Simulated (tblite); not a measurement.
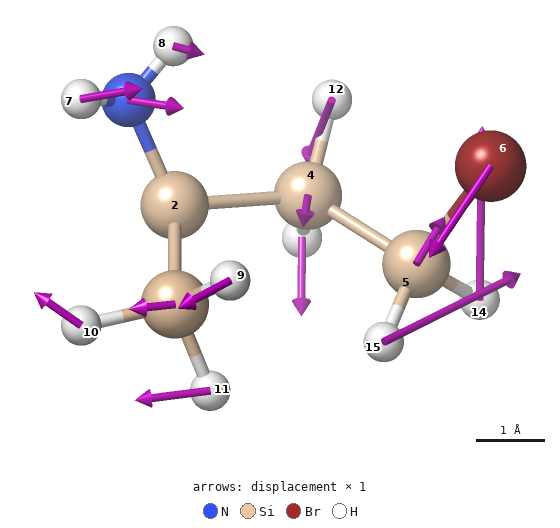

A relaxation of Si4NH9Br (multiplicity 2). The starting structure is drawn; purple arrows show the displacements, at their true length. The two geometries are superimposed by the best rigid fit.

The picture is a ball-and-stick view, seen at a tilt.

Level of theory: GFN2-xTB geometry optimisation, gas phase (tblite). 

Which element moves most?

Answer. Hydrogen: up to 2.74 Å, against 1.71 Å for bromine.

Describe the change and its energy.

Answer. The atom that moves furthest after the best rigid fit is an H atom (2.74 Å). Largest moves by element: H 2.74 Å, Br 1.71 Å, N 0.96 Å, Si 0.92 Å. Among the contacts that change: Si–Si 2.211 → 2.320 Å, Si–Si 2.239 → 2.324 Å, H–Si 1.445 → 1.477 Å, H–N 1.038 → 1.006 Å. Bond angles that change, for instance: Si–Si–Si 111.6° → 125.0°, Si–Si–H 104.9° → 117.0°, Br–Si–H 112.1° → 100.3°. Among other motions, groups turn about Si–Si by about 60°. After 195 geometry steps the energy has fallen by 0.780 eV. Cost: 2.2 s on 1 thread of Arm Neoverse V1 (shared host).
